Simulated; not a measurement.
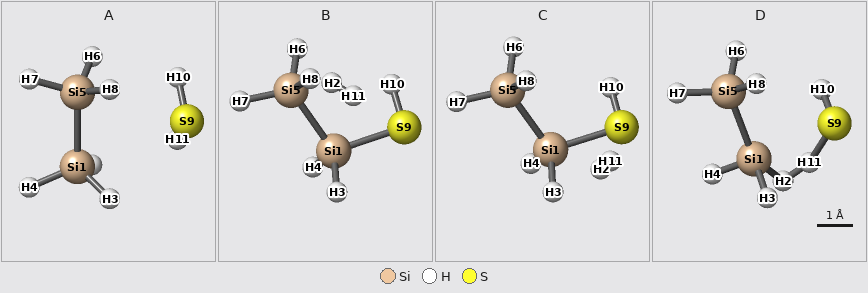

4 geometries from a converged minimum-energy path of Si₂H₈S, made up of Si2H6 and H2S, shuffled. Style: ball-and-stick. Shown at a tilt.

Level of theory: RKS LDA/def2-SVP. Settings: 5 movable images; climbing image; force threshold 0.05 eV/Å; iteration limit 60; starting path through a guess of the saddle point.

**One of them is the converged climbing image. Which?**

D. In order along the path, whose images run from 0 to 6: A (image 0, 0.00 eV), D (image 2, +1.56 eV), C (image 4, −0.18 eV), B (image 6, −0.16 eV). Breaking: S9–H11 (1.36 → 1.72 at the top → 2.87 Å), Si1–H2 (1.51 → 1.74 at the top → 3.42 Å). Forming: H2–H11 (2.57 → 0.99 at the top → 0.79 Å), Si1–S9 (3.41 → 2.53 at the top → 2.16 Å).

Limits of the set-up: the start holds two separate molecules, 2.6 Å apart at their closest, whose relative position is a soft coordinate and is computed without a dispersion correction.

Wall time of the runs: LDA/def2-SVP vibrational analysis, 1.9 min; LDA/def2-SVP path search (11 atoms), 4.4 min. They ran on 2 threads of AMD EPYC 7571. The times give a sense of scale, and aren't a controlled comparison. The hosts were shared, so the times are rough. The program was a development build.
